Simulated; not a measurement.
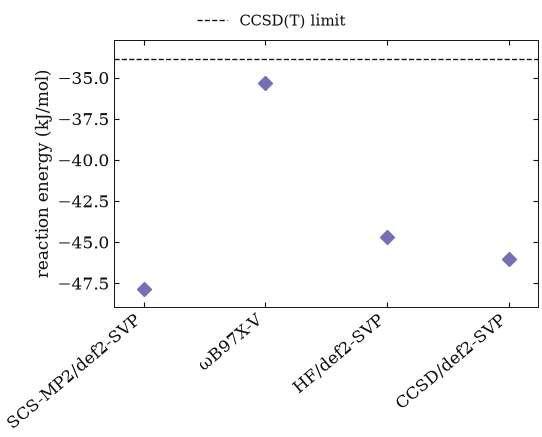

Electronic reaction energy of AlN₃H₆ ([NH2][Al]([NH2])[NH2]) + GeBrF ([F][Ge][Br]) [singlet] → AlN₂H₄Br ([NH2][Al]([NH2])[Br]) + GeNH₂F ([NH2][Ge][F]) [singlet] (SMILES in brackets) at several levels (functionals in def2-TZVPP unless a basis is named), isolated molecules at PBE0-D4 triple-zeta geometries, minima by their frequencies, no zero-point or thermal terms. The line is frozen-core CCSD(T) at the basis limit (MP2 extrapolated from triple and quadruple zeta, plus CCSD(T) less MP2 in a smaller set). The distance of SCS-MP2/def2-SVP, HF/def2-SVP and CCSD/def2-SVP to the limit includes basis error. The limit lies 4.1 kJ/mol from CCSD(T)/def2-TZVPP, so the line itself is uncertain by a part of that.

> What range do the values span, the line included?

From −47.8 kJ/mol (SCS-MP2/def2-SVP) to −33.8 kJ/mol (CCSD(T) limit).

> Which level comes closest to the line (CCSD(T) limit), and which misses most?

Closest ωB97X-V (−35.3 kJ/mol), against −33.8 kJ/mol; farthest SCS-MP2/def2-SVP (−47.8 kJ/mol).

Caveats: no scalar relativity up to krypton; outer-core shells are correlated without core-valence functions, which makes the correlated values less sure.
